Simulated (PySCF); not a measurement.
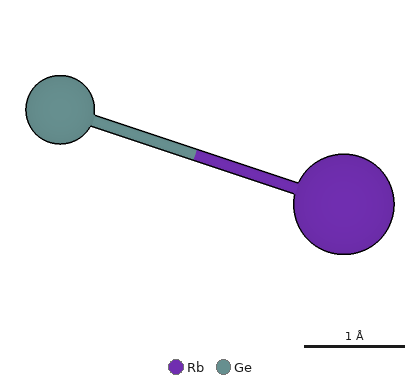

A diatomic species, drawn at its CCSD/STO-3G (UHF) bond length. The species is neutral and a spin quartet. Singly occupied orbitals: π↑↑ σ↑. Program: PySCF 2.14.0; non-relativistic.

Give the equilibrium distance, the harmonic wavenumber and the dissociation energy to ground-configuration atoms with BLYP/STO-3G (UKS); CCSD(T)/STO-3G (UHF); CCSD/STO-3G (UHF); HF/STO-3G (UHF); PBE/STO-3G (UKS); PBE0/STO-3G (UKS); PW91/STO-3G (UKS); SCS-MP2/STO-3G (UHF); r2SCAN/STO-3G (UKS); r2SCANh/STO-3G (UKS).

The species is GeRb.

```tsv
level	r_e (Å)	ω_e (cm⁻¹)	D_e (eV)
BLYP/STO-3G (UKS)	3.054	186	3.34
CCSD(T)/STO-3G (UHF)	3.032	205	1.98
CCSD/STO-3G (UHF)	3.032	205	1.97
HF/STO-3G (UHF)	3.036	206	2.10
PBE/STO-3G (UKS)	3.025	192	3.56
PBE0/STO-3G (UKS)	3.001	203	2.84
PW91/STO-3G (UKS)	3.022	192	3.52
SCS-MP2/STO-3G (UHF)	3.031	206	2.01
r2SCAN/STO-3G (UKS)	3.032	196	3.30
r2SCANh/STO-3G (UKS)	3.020	200	3.03
```
